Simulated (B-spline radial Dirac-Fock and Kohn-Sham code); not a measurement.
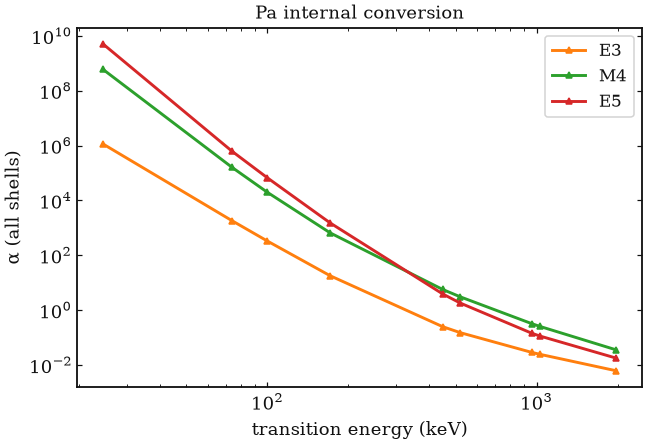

Fig. 1. Total internal conversion coefficients against transition energy, at the marked points and joined by straight lines (also across edges). The total sums all shells and leaves out internal pair formation. Species: protactinium (Z = 91). Method: a Dirac–Hartree–Slater potential of the neutral atom, no hole, surface-current nucleus (computed with a radial B-spline solver).

Describe what the figure shows.

E3 goes from 1.14 × 10⁶ at 24.5 keV to 0.00613 at 1980 keV; M4 goes from 5.94 × 10⁸ at 24.5 keV to 0.0354 at 1980 keV; E5 goes from 5.03 × 10⁹ at 24.5 keV to 0.0177 at 1980 keV.
